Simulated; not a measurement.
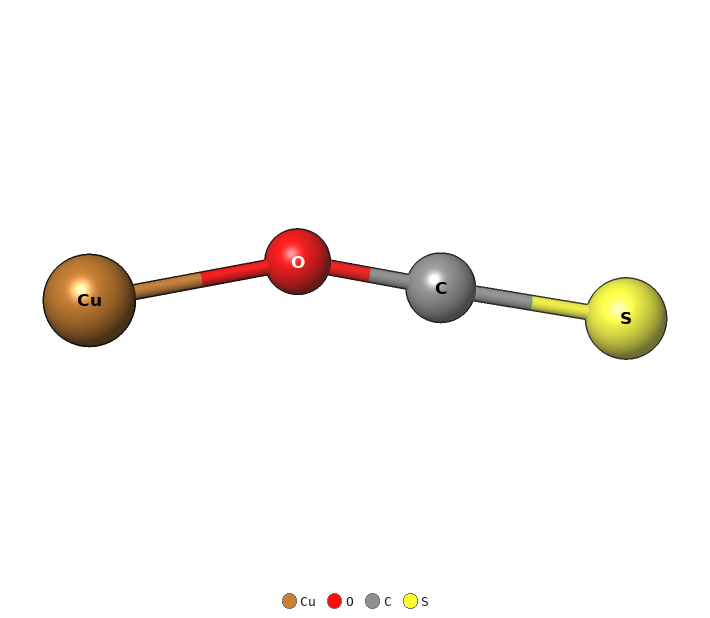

The picture comes from a calculation with the program.

The picture shows a molecular structure as a ball-and-stick model. Every bond is drawn as one stick, whatever its order.

The species has charge +1 and is a spin singlet. Geometry: a pair of rigid molecules at a changed separation. Other spin states may lie lower.

Identify the structure.

It has 4 atoms: 1 carbon, 1 copper, 1 oxygen and 1 sulfur (CCuOS(+)). All atoms lie on one plane. Coordination: 1 O bent; 1 C linear.

The PBE-D4/def2-TZVPPD run behind this (4 atoms in its input) took 1.3 s on 4 threads of Intel Xeon 6975P-C. The host was shared with other jobs. The program was a development build.
